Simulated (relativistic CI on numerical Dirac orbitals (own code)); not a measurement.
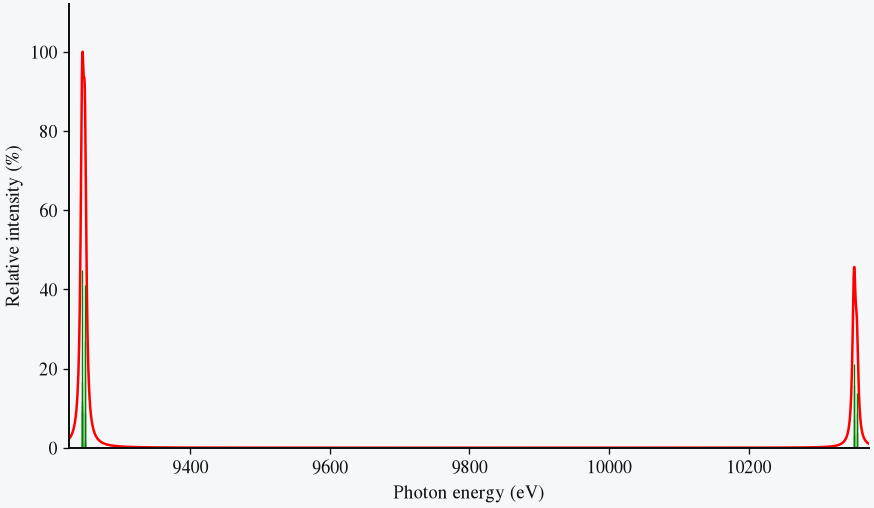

L₂,₃ X-ray absorption of Lu IV (Lu³⁺), [Xe] 4f¹⁴, in a field of D4h symmetry with 10Dq = 31,600, Ds = 900, Dt = 30 cm⁻¹. Sticks are the strongest transitions, on a scale of their own. Multiplet model: relativistic Dirac–Coulomb–Breit theory, one configuration a step, Slater integrals scaled by 0.7, 10 K, Voigt broadening (Lorentzian 5 eV, Gaussian 1 eV full widths), computed with a radial Dirac CI code.

Question: Give the peaks, the centroid and the ground-state spin.

Answer: The main maxima lie at 9245.9 eV (100) and 10351.3 eV (46), heights in % of the largest; the centroid is at 9575.2 eV. The lower edge holds 0.70 of the intensity (branching ratio, edges parted at 9800 eV), and the core spin-orbit splitting of the orbitals is 1130 eV. The ground state has S = 0.00.

Limits of the model: free-ion energies, so absolute edge positions are off by a few eV from solids.
